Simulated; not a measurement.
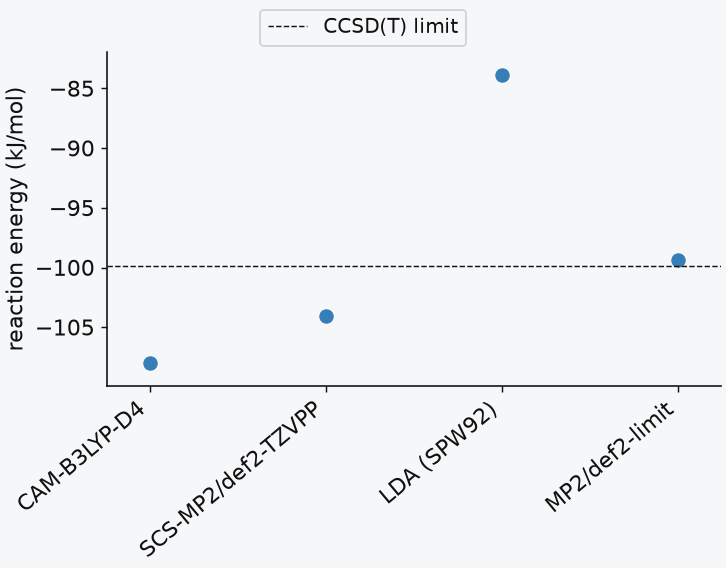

Electronic reaction energy of CH₆BClSi (BC[SiH2]Cl) + SiH₃OF (O[SiH2]F) → Si₂H₄OClF (F[SiH2]O[SiH2]Cl) + CH₅B (BC) (SMILES in brackets) at several levels (functionals in def2-TZVPP unless a basis is named), isolated molecules at PBE0-D4 triple-zeta geometries, minima by their frequencies, no zero-point or thermal terms. The line is frozen-core CCSD(T) at the basis limit (MP2 extrapolated from triple and quadruple zeta, plus CCSD(T) less MP2 in a smaller set). The distance of SCS-MP2/def2-TZVPP to the limit includes basis error.

> Which level comes closest to the line (CCSD(T) limit), and which misses most?

Closest MP2/def2-limit (−99.3 kJ/mol), against −99.9 kJ/mol; farthest LDA (SPW92) (−83.9 kJ/mol).

> Give the values.

```tsv
level	kJ/mol	less CCSD(T) limit
CAM-B3LYP-D4	−108.0	−8.1
SCS-MP2/def2-TZVPP	−104.0	−4.2
LDA (SPW92)	−83.9	16.0
MP2/def2-limit	−99.3	0.5
CCSD(T) limit	−99.9	0.0
```

Note: one conformer of each flexible molecule.
